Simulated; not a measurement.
# LaAu₂Si₂: single-point calculation

The run: single-point calculation of LaAu₂Si₂ (I4/mmm, 5 atoms in the cell). Method and program: DFT PBEsol, spin-orbit coupling, plane waves, PAW.

It belongs to a series of runs on one base structure; here: volume × 0.96, atoms carried along. Figures and captions count atoms from 1; the log counts them from 0 in places.

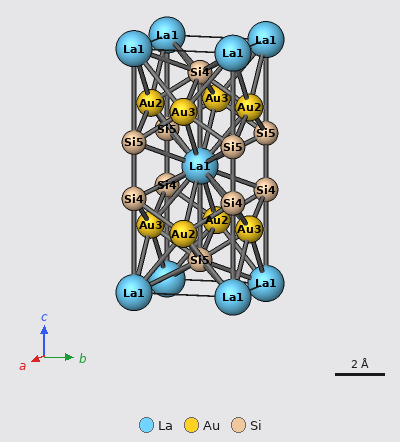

**Figure 1.** The structure (ball-and-stick view of the cell 2 times as large as that of the calculation, set on its symmetry axes, seen slightly off an axis; atoms are numbered from 1 in the order of the input). An atom can appear more than once, as a periodic image.

### Results in brief

- outcome: converged
- space group (tolerance 0.01 Å): I4/mmm (139)
- electrons treated: 57
- free energy: −33500.8544 eV
- Fermi energy: 15.720 eV
- gap on the k-point mesh: none (metallic)
- net moment of the cell: 0.00 μB
- integrated absolute moment: 0.00 μB
- pressure: 4.24 GPa
- largest force (length of the vector): 0.035 eV/Å
- hardware: 8 threads of Arm Neoverse V1, 24 GiB of memory available, shared host
- wall time: 15 s (CPU time 1.8 min)
- peak memory: 1.4 GiB

### The input
```yaml
crystal:
  lattice:
    - [-2.1346982859, 2.1346982859, 5.0423609433]
    - [2.1346982859, -2.1346982859, 5.0423609433]
    - [2.1346982859, 2.1346982859, -5.0423609433]
  atoms:
    - { symbol: La, position: [0.0, 0.0, 0.0] }
    - { symbol: Au, position: [0.75, 0.25, 0.5] }
    - { symbol: Au, position: [0.25, 0.75, 0.5] }
    - { symbol: Si, position: [0.3844037539, 0.3844037539, 0.0] }
    - { symbol: Si, position: [0.6155962461, 0.6155962461, 0.0] }
basis:
  ecutwfc: 420
  ecutrho_ratio: 4
kpoints:
  mp_grid: { grid: [6, 6, 6] }
hamiltonian:
  xc: pbesol
scf:
  occupations: { method: gaussian, width: 0.05 }
output:
  forces: true
  stress: true
  eigenvalues: true
  populations: true
  hubbard: { sites: [{ species: La, l: f }] }
  topological_invariants: true
magnetization:
  noncollinear: true
  spin_orbit: true
```

Launch command:
```bash
dft run input.yaml --threads 8 --pin off --max-ram 15360MiB --backend cpu --events-out ev --progress --plain --runs-dir out
```

### The program's output
```
La: projections on atomic orbitals take those of the free atom [Kr 4d10] 4f0 5s2 5p6 5d1 6s2, of charge +0.00 (hamiltonian.pseudopotentials.projection_atoms); the dataset's partial waves leave at most 8.5e-6 of an orbital's norm unspanned inside its sphere
band count auto-derived: 86 (N_el = 57.0; filled up to band 57; 70 without output.topological_invariants, output.pair_interaction, output.eigenstates.de_dk, output.active_space.bands or, under a hybrid functional, output.transmission)
Engine: dft, aarch64-unknown-linux-gnu
Pseudopotentials: kind: paw_fr
Pseudopotential: La, paw_fr, valence charge 11, recommended cutoff 420 eV (normal), La.paw#standard-fr
Pseudopotential: Au, paw_fr, valence charge 19, recommended cutoff 420 eV (normal), Au.paw#standard-fr
Pseudopotential: Si, paw_fr, valence charge 4, recommended cutoff 420 eV (normal), Si.paw#standard-fr
Functional definition: PBEsol
  exchange = pbesol_x
  correlation = pbesol_c
non-collinear run that drives no moment, with spin-orbit: no starting moment large enough to seed its density (crystal.atoms[].spin), no starting occupations that ask for one, no magnetisation constraint and no magnetic field, so the semilocal B_xc is pinned to zero
Crystal: 5 atoms, lattice volume = 91.911 Å³
Basis set: ecut = 420 eV, 1785 PW (Γ), exchange–correlation on 80×80×80 points (8 copies of the dense FFT grid, shifted against one another)
Bands: 86, of which v1, the nominal top of the filled ones, is band 57 counted from 1 (56 counted from 0)
Symmetry: 16 space group operations + 16 with time reversal
Magnetic group: BNS 139.532 (UNI 1192), of the structure as read, at distance tolerance 4.5e-5 Å
k-points: 30 of 216
Projection manifold: j_resolved (fully-relativistic pseudo-atomic orbitals)
Non-local potential: La, projectors of the file, l = 0: 3, l = 1: 4, l = 2: 4, l = 3: 6
Non-local potential: Au, projectors of the file, l = 0: 3, l = 1: 4, l = 2: 4, l = 3: 2
Non-local potential: Si, projectors of the file, l = 0: 2, l = 1: 4, l = 2: 4
PAW form: soft (Blöchl's): semilocal exchange-correlation on the pseudo side does not see the compensation charge
PAW frozen core: La, regenerated for the run's functional, and the local potential with it (the file was generated under x = pbe(κ = 0.804, μ = 0.2195149727645171), c = pbe(β = 0.06672455060314922))
PAW frozen core: Au, regenerated for the run's functional, and the local potential with it (the file was generated under x = pbe(κ = 0.804, μ = 0.2195149727645171), c = pbe(β = 0.06672455060314922))
PAW frozen core: Si, regenerated for the run's functional, and the local potential with it (the file was generated under x = pbe(κ = 0.804, μ = 0.2195149727645171), c = pbe(β = 0.06672455060314922))
PAW one-centre angular grid: La, 590 points (default); XC on 64 Gauss nodes
PAW one-centre angular grid: Au, 590 points (default); XC on 64 Gauss nodes
PAW one-centre angular grid: Si, 110 points (default); XC on 64 Gauss nodes
Initial density: superposition of atomic densities (chi_scale 0.1, normalization cell, long waves kept (reshape's long-wave potential 0.00 eV rms))
Initial wavefunctions: pseudopotential atomic-orbital guess
Functional: x = pbesol(κ = 0.804, μ = 0.12345679012345678), c = pbesol(β = 0.046)
SCF iter   1: F=—  HF=-33533.196275 eV  |F-HF|=—  |Δ(HF+E_count)|=         —  Δρ=7.93e-1  dr2=1.16e3  dr2_m=0.00e0 (ungated)  ethr=3.10e-3  |M|=0.00e0 ∫|m|=0.00e0 μB  |m|>n=0.0e0 m-floor=0.0e0 τ_xc=0.0e0  β_m=0.30  ⟨swp⟩=5.1  Hψ=5650  notcnv=0  defer=150
preconditioner: auto → Kerker (q_TF=auto, 2.519 Å⁻¹)  [metal: Δε(μ)=0.004 eV  Ē_g=7.644 eV  σ=0.050 eV  W_gap=0.05  n_scr=32 (ndim 8)  ℏωp=24.2 eV  f_vac=0.000  D(μ)=24.38/eV (n_scr^D=534)]
spin=Noncollinear: Kerker preconditioning applied to the charge; magnetization (m_x, m_y, m_z) channels mix plain (no charge-response kernel on spin).
SCF iter   2: F=—  HF=-33515.875961 eV  |F-HF|=—  |Δ(HF+E_count)|=    1.73e1  Δρ=1.75e-1  dr2=2.88e1  dr2_m=0.00e0 (ungated)  ethr=3.10e-3  |M|=0.00e0 ∫|m|=0.00e0 μB  |m|>n=0.0e0 m-floor=0.0e0 τ_xc=0.0e0  β_m=0.27  ⟨swp⟩=6.5  Hψ=4127  notcnv=0  defer=562
preconditioner: auto → Resta (q_TF=auto, 2.519 Å⁻¹)  ε∞=4.4  [insulator: Δε(μ)=0.073 eV  Ē_g=13.045 eV  σ=0.050 eV  W_gap=0.65  n_scr=32 (ndim 8)  ℏωp=24.2 eV  f_vac=0.000  D(μ)=1.71/eV (n_scr^D=10)  ε∞_Penn≈4.4]
spin=Noncollinear: Resta preconditioning applied to the charge; magnetization (m_x, m_y, m_z) channels mix plain (no charge-response kernel on spin).
SCF iter   3: F=—  HF=-33510.464915 eV  |F-HF|=—  |Δ(HF+E_count)|=    5.41e0  Δρ=1.37e-1  dr2=1.81e1  dr2_m=0.00e0 (ungated)  ethr=3.10e-3  |M|=0.00e0 ∫|m|=0.00e0 μB  |m|>n=0.0e0 m-floor=0.0e0 τ_xc=0.0e0  β_m=0.64  ⟨swp⟩=2.9  Hψ=2261  notcnv=0  defer=682
SCF iter   4: F=—  HF=-33502.027664 eV  |F-HF|=—  |Δ(HF+E_count)|=    8.44e0  Δρ=4.32e-2  dr2=2.79e0  dr2_m=0.00e0 (ungated)  ethr=3.10e-3  |M|=0.00e0 ∫|m|=0.00e0 μB  |m|>n=0.0e0 m-floor=0.0e0 τ_xc=0.0e0  β_m=0.82  ⟨swp⟩=3.1  Hψ=2581  notcnv=0  defer=694
SCF iter   5: F=—  HF=-33501.367944 eV  |F-HF|=—  |Δ(HF+E_count)|=   6.60e-1  Δρ=2.87e-2  dr2=1.32e0  dr2_m=0.00e0 (ungated)  ethr=3.10e-3  |M|=0.00e0 ∫|m|=0.00e0 μB  |m|>n=0.0e0 m-floor=0.0e0 τ_xc=0.0e0  β_m=0.91  ⟨swp⟩=3.0  Hψ=1728  notcnv=0  defer=694
SCF iter   6: F=—  HF=-33500.980836 eV  |F-HF|=—  |Δ(HF+E_count)|=   3.87e-1  Δρ=1.46e-2  dr2=3.58e-1  dr2_m=0.00e0 (ungated)  ethr=2.31e-3  |M|=0.00e0 ∫|m|=0.00e0 μB  |m|>n=0.0e0 m-floor=0.0e0 τ_xc=0.0e0  β_m=0.95  ⟨swp⟩=3.5  Hψ=1792  notcnv=0  defer=698
SCF iter   7: F=—  HF=-33500.858597 eV  |F-HF|=—  |Δ(HF+E_count)|=   1.22e-1  Δρ=2.91e-3  dr2=1.32e-2  dr2_m=0.00e0 (ungated)  ethr=6.28e-4  |M|=0.00e0 ∫|m|=0.00e0 μB  |m|>n=0.0e0 m-floor=0.0e0 τ_xc=0.0e0  β_m=0.98  ⟨swp⟩=3.6  Hψ=2097  notcnv=0  defer=718
SCF iter   8: F=—  HF=-33500.855581 eV  |F-HF|=—  |Δ(HF+E_count)|=   3.02e-3  Δρ=1.52e-3  dr2=3.61e-3  dr2_m=0.00e0 (ungated)  ethr=2.32e-5  |M|=0.00e0 ∫|m|=0.00e0 μB  |m|>n=0.0e0 m-floor=0.0e0 τ_xc=0.0e0  β_m=0.99  ⟨swp⟩=2.5  Hψ=1587  notcnv=0  defer=716
SCF iter   9: F=—  HF=-33500.854640 eV  |F-HF|=—  |Δ(HF+E_count)|=   9.41e-4  Δρ=7.46e-4  dr2=9.00e-4  dr2_m=0.00e0 (ungated)  ethr=6.33e-6  |M|=0.00e0 ∫|m|=0.00e0 μB  |m|>n=0.0e0 m-floor=0.0e0 τ_xc=0.0e0  β_m=0.86  ⟨swp⟩=3.1  Hψ=1780  notcnv=0  defer=712
SCF iter  10: F=—  HF=-33500.854343 eV  |F-HF|=—  |Δ(HF+E_count)|=   2.98e-4  Δρ=1.51e-4  dr2=3.74e-5  dr2_m=0.00e0 (ungated)  ethr=1.58e-6  |M|=0.00e0 ∫|m|=0.00e0 μB  |m|>n=0.0e0 m-floor=0.0e0 τ_xc=0.0e0  β_m=0.82  ⟨swp⟩=2.0  Hψ=1803  notcnv=0  defer=712
SCF iter  11: F=—  HF=-33500.854412 eV  |F-HF|=—  |Δ(HF+E_count)|=   6.96e-5  Δρ=1.70e-5  dr2=4.36e-7  dr2_m=0.00e0 (ungated)  ethr=6.57e-8  |M|=0.00e0 ∫|m|=0.00e0 μB  |m|>n=0.0e0 m-floor=0.0e0 τ_xc=0.0e0  β_m=0.91  ⟨swp⟩=2.0  Hψ=1892  notcnv=0  defer=712
SCF iter  12: F=-33500.854412 eV  HF=-33500.854412 eV  |F-HF|=2.89e-9  |Δ(HF+E_count)|=   1.44e-7  Δρ=1.58e-6  dr2=3.20e-9  dr2_m=0.00e0 (ungated)  ethr=1.75e-10  |M|=0.00e0 ∫|m|=0.00e0 μB  |m|>n=0.0e0 m-floor=0.0e0 τ_xc=0.0e0  ⟨swp⟩=11.5  Hψ=7909  notcnv=0
Converged-ψ floor refinement (derivative, response, wavefunction or occupation consumer): ⟨swp⟩=5.9  Hψ=9658  notcnv=0
SCF 1 converged in 12 iterations: F = -33500.854412 eV  dr2 = 3.20e-9
  greatest PAW one-centre occupation: 1.001 electrons in one spin orbital (limit 2), on the Au atom at site 2 (counted from 0), in its partial waves of l = 0
```

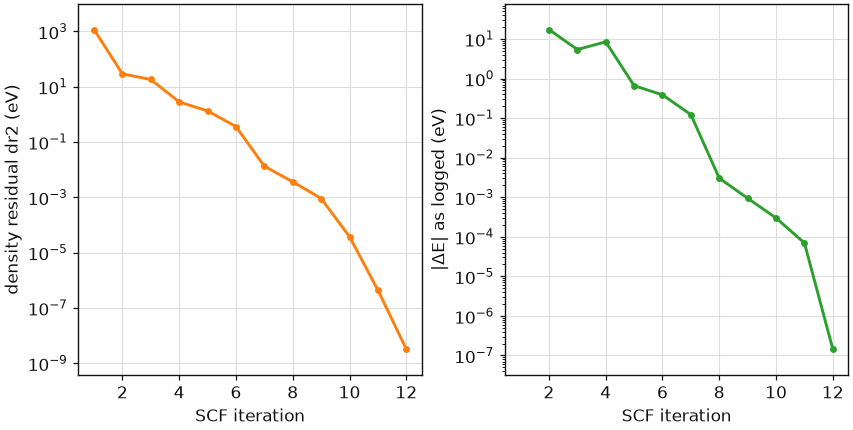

**Figure 2.** Convergence of the self-consistent field: density residual dr2 and size of the energy change against the SCF iteration. The residual falls at every step.

```
SCF converged after 12 iterations
Magnetization: |M| = 0.0000 μB,  M = (+0.0000, +0.0000, +0.0000) μB
Absolute magnetization: 0.0000 μB (∫|m|)
  site 0: m = (+0.0000, +0.0000, +0.0000) μB, |m| = 0.0000 μB  (R = 1.33 Å)
  site 1: m = (+0.0000, +0.0000, +0.0000) μB, |m| = 0.0000 μB  (R = 1.04 Å)
  site 2: m = (+0.0000, +0.0000, +0.0000) μB, |m| = 0.0000 μB  (R = 1.04 Å)
  site 3: m = (+0.0000, +0.0000, +0.0000) μB, |m| = 0.0000 μB  (R = 0.96 Å)
  site 4: m = (+0.0000, +0.0000, +0.0000) μB, |m| = 0.0000 μB  (R = 0.96 Å)
Free energy (F): -33500.854412 eV
Harris-Foulkes:  -33500.854412 eV  (|F-HF|=2.89e-9)
Internal energy: -33500.852336 eV  (E = F + TS)
E sigma→0 (E₀):  -33500.853374 eV
Entropy (-TS):   -0.002077 eV (-0.415 meV/atom)
Fermi energy:    15.720121 eV
--- Per-component energies (eV) ---
  E_band       = -574.863662
  E_kinetic    = 1489.446487
  E_local      = -5618.166863  (includes V_loc(G=0)·N_el)
  E_nonlocal   = 270.365653
  E_hartree    = 2432.505484
  E_xc         = -708.017557
  E_vxc        = -799.657507  (∫ρ·V_xc dr)
  E_paw        = -25514.850470  (= ΣΔE_a)
  E_vpaw       = -781.867060  (= ΣTr[D̂ρ^β])
  E_aug_tail   = 0.002424  (compensation charges beyond the density's cutoff)
  E_ewald      = -5853.001035
  E_core_change = 0.863541  (= ΣΔE_core)
  E_smearing   = -0.002077  (= −TS)
  E_closure    = 0.000000  (closes the sum)
  Σ components = -33500.854412   (vs F -33500.854412, Δ=0.00e0)
--- Forces (eV/Å), atoms counted from 1 ---
  atom   1  La    -0.00000000     0.00000000    -0.00000000
  atom   2  Au     0.00000000    -0.00000000     0.00000000
  atom   3  Au     0.00000000    -0.00000000     0.00000000
  atom   4  Si    -0.00000000     0.00000000    -0.03540019
  atom   5  Si     0.00000000     0.00000000     0.03540019
  max |Σ_I F_I| component: 1.56e-17 eV/Å
--- Stress (GPa, compression-positive) ---
        4.337434       0.000000      -0.000000
        0.000000       4.337434       0.000000
        0.000000      -0.000000       4.043941
  P = ⅓ Tr σ = 4.2396 GPa (42.396 kbar)
--- Band table (eV; the first three rows and the last of 30) ---
  k-point 0: bands = ["-90.7959", "-90.7959", "-90.7920", "-90.7920", "-54.5636", "-54.5636", "-54.5472", "-54.5472", "-37.9903", "-37.9903", "-37.9585", "-37.9585", "-37.9411", "-37.9411", "-37.9037", "-37.9037", "-16.6123", "-16.6123", "-2.1034", "-2.1034", "0.2199", "0.2199", "0.3566", "0.3566", "4.1692", "4.1692", "6.7711", "6.7711", "8.0783", "8.0783", "8.6503", "8.6503", "8.8324", "8.8324", "9.3902", "9.3902", "10.2191", "10.2191", "10.8430", "10.8430", "10.9830", "10.9830", "11.6902", "11.6902", "11.8138", "11.8138", "11.8342", "11.8342", "12.7327", "12.7327", "13.1224", "13.1224", "13.7150", "13.7150", "14.6061", "14.6061", "15.9522", "15.9522", "16.0228", "16.0228", "16.4280", "16.4280", "17.9508", "17.9508", "18.0320", "18.0320", "18.2108", "18.2108", "18.2186", "18.2186", "18.2938", "18.2938", "18.7407", "18.7407", "18.7957", "18.7957", "18.9039", "18.9039", "19.2334", "19.2334", "19.6077", "19.6077", "21.0031", "21.0031", "21.2661", "21.2661"]
  k-point 1: bands = ["-90.7955", "-90.7955", "-90.7925", "-90.7925", "-54.5616", "-54.5616", "-54.5493", "-54.5493", "-37.9820", "-37.9820", "-37.9542", "-37.9542", "-37.9453", "-37.9453", "-37.9130", "-37.9130", "-16.6033", "-16.6033", "-2.1405", "-2.1405", "0.1764", "0.1764", "0.2485", "0.2485", "4.7350", "4.7350", "6.9487", "6.9487", "8.2839", "8.2839", "8.7421", "8.7421", "8.9968", "8.9968", "9.4282", "9.4282", "9.9751", "9.9751", "10.3895", "10.3895", "10.7774", "10.7774", "10.9847", "10.9847", "11.4671", "11.4671", "11.7217", "11.7217", "12.1583", "12.1583", "13.4217", "13.4217", "13.9711", "13.9711", "14.2942", "14.2942", "14.8666", "14.8666", "16.9466", "16.9466", "17.6793", "17.6793", "17.9746", "17.9746", "17.9906", "17.9906", "18.1412", "18.1412", "18.2096", "18.2096", "18.2499", "18.2499", "18.9721", "18.9721", "19.0719", "19.0719", "19.1780", "19.1780", "19.3814", "19.3814", "19.5658", "19.5658", "21.2026", "21.2026", "21.6158", "21.6158"]
  k-point 2: bands = ["-90.7945", "-90.7945", "-90.7935", "-90.7935", "-54.5575", "-54.5575", "-54.5534", "-54.5534", "-37.9781", "-37.9781", "-37.9656", "-37.9656", "-37.9327", "-37.9327", "-37.9192", "-37.9192", "-16.5856", "-16.5856", "-2.2014", "-2.2014", "0.0694", "0.0694", "0.1657", "0.1657", "5.5793", "5.5793", "7.2369", "7.2369", "8.0322", "8.0322", "8.6146", "8.6146", "9.2630", "9.2630", "9.4706", "9.4706", "9.8377", "9.8377", "10.1441", "10.1441", "10.6836", "10.6836", "10.8303", "10.8303", "11.1294", "11.1294", "11.3636", "11.3636", "11.9940", "11.9940", "13.4165", "13.4165", "13.7899", "13.7899", "13.9557", "13.9557", "14.5621", "14.5621", "17.2209", "17.2209", "17.7430", "17.7430", "17.8418", "17.8418", "17.9160", "17.9160", "18.1093", "18.1093", "18.1797", "18.1797", "18.2011", "18.2011", "18.6699", "18.6699", "19.3143", "19.3143", "19.6052", "19.6052", "20.0509", "20.0509", "20.3532", "20.3532", "20.6401", "20.6401", "20.7381", "20.7381"]
  k-point 29: bands = ["-90.7959", "-90.7959", "-90.7920", "-90.7920", "-54.5636", "-54.5636", "-54.5472", "-54.5472", "-37.9903", "-37.9903", "-37.9585", "-37.9585", "-37.9412", "-37.9412", "-37.9037", "-37.9037", "-16.6090", "-16.6090", "-2.1343", "-2.1343", "0.0866", "0.0866", "0.3732", "0.3732", "5.4637", "5.4637", "5.5516", "5.5516", "8.4158", "8.4158", "8.6023", "8.6023", "8.6642", "8.6642", "9.3199", "9.3199", "9.4055", "9.4055", "10.4935", "10.4935", "10.7244", "10.7244", "10.7306", "10.7306", "11.6485", "11.6485", "12.5394", "12.5394", "13.6955", "13.6955", "13.9788", "13.9788", "14.9793", "14.9793", "15.0315", "15.0315", "17.3493", "17.3493", "17.3995", "17.3995", "17.5611", "17.5611", "17.6587", "17.6587", "17.8264", "17.8264", "18.0982", "18.0982", "18.3822", "18.3822", "18.4482", "18.4482", "18.5695", "18.5695", "18.6664", "18.6664", "18.8271", "18.8271", "18.9997", "18.9997", "19.3378", "19.3378", "19.6410", "19.6410", "19.9579", "19.9579"]
--- Löwdin populations: 5 sites ---
  site symbol       q [e]
     0     La     11.1330
     1     Au     18.3048
     2     Au     18.3048
     3     Si      4.3877
     4     Si      4.3877
  spilling = 0.008456 (of n_electrons = 57.000000)
--- Occupation matrices: 1 shell (Löwdin-built; ε = 2.00e-2, provisional) ---
  La0 f_4F: site group D4h (4/mmm)
  La0 f_4F spinor Tr n = 0.2230  λ = 0.009 0.009 0.009 0.009 0.012 0.012 0.016 0.016 0.020 0.020 0.020 0.020 0.025 0.025  [14× z3 0.14 E3/2u(0.57)]
  Tr n, λ and their labels are of the run-group-symmetrised matrices; stabiliser: 32 of 32 elements of G0×{1,Θ} (closed), max defect 8.3e-17 at τ = 4.2e-3
--- Topological invariants of the lowest 57 bands, as many as the electrons (of this functional, at the state reached) ---
  no Z2 indices: the filled and the empty bands touch
  bands 57 and 58 are not found separated in these cells of the mesh, within one of each symmetry-equivalent set of those that the search began with, neighbours on one line: 63
    smallest gap kept 0 eV, known to 2.5e-4 eV, at k = (0.3333, 0.5000, 0.3333) in reciprocal vectors, cells: 63
  smallest direct gap kept (no minimum is searched for): 0 eV, known to 2.5e-4 eV, at k = (0.0000, 0.0000, 0.0000) in reciprocal vectors
  plane       ν
  k1 = 0      –   in a cell that reaches it, or an image of one, bands 57 and 58 touch: smallest gap kept 0 eV, known to 2.5e-4 eV, at k = (0.0000, 0.0000, 0.0000) in reciprocal vectors
  k1 = 1/2    –   in a cell that reaches it, or an image of one, bands 57 and 58 touch: smallest gap kept 0 eV, known to 2.5e-4 eV, at k = (0.0000, 0.5000, 0.0000) in reciprocal vectors
  k2 = 0      –   in a cell that reaches it, or an image of one, bands 57 and 58 touch: smallest gap kept 0 eV, known to 2.5e-4 eV, at k = (0.0000, 0.0000, 0.0000) in reciprocal vectors
  k2 = 1/2    –   in a cell that reaches it, or an image of one, bands 57 and 58 touch: smallest gap kept 0 eV, known to 2.5e-4 eV, at k = (0.0000, 0.5000, 0.0000) in reciprocal vectors
  k3 = 0      –   in a cell that reaches it, or an image of one, bands 57 and 58 touch: smallest gap kept 0 eV, known to 2.5e-4 eV, at k = (0.0000, 0.0000, 0.0000) in reciprocal vectors
  k3 = 1/2    –   in a cell that reaches it, or an image of one, bands 57 and 58 touch: smallest gap kept 0 eV, known to 2.5e-4 eV, at k = (0.0000, 0.0000, 0.5000) in reciprocal vectors
```

### File populations.tsv
```
# site	symbol	l	j	q
# orbitals = lowdin
# n_electrons = 57.000000
# spilling = 0.008456
# projection_atom_La: [Kr 4d10] 4f0 5s2 5p6 5d1 6s2
0	La	0_5S	0.5	1.949417
0	La	0_6S	0.5	0.477417
0	La	1_5P	0.5	1.992612
0	La	1_5P	1.5	3.979014
0	La	2_5D	1.5	1.000924
0	La	2_5D	2.5	1.510639
0	La	3_4F	2.5	0.098421
0	La	3_4F	3.5	0.124594
1	Au	0_5S	0.5	1.973700
1	Au	0_6S	0.5	0.815283
1	Au	1_5P	0.5	1.997670
1	Au	1_5P	1.5	3.992724
1	Au	2_5D	1.5	3.864861
1	Au	2_5D	2.5	5.660608
2	Au	0_5S	0.5	1.973700
2	Au	0_6S	0.5	0.815283
2	Au	1_5P	0.5	1.997670
2	Au	1_5P	1.5	3.992724
2	Au	2_5D	1.5	3.864861
2	Au	2_5D	2.5	5.660608
3	Si	0_3S	0.5	1.288628
3	Si	1_3P	0.5	1.021501
3	Si	1_3P	1.5	2.077521
4	Si	0_3S	0.5	1.288628
4	Si	1_3P	0.5	1.021501
4	Si	1_3P	1.5	2.077521
```

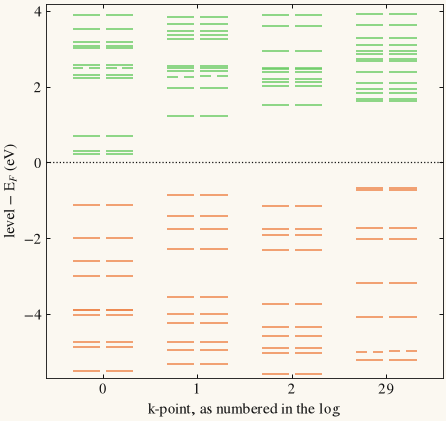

**Figure 3.** Kohn–Sham levels near the Fermi level (dotted) at the few k-points that the log prints; levels within 0.02 eV of each other stand side by side. The system is metallic on the full mesh.
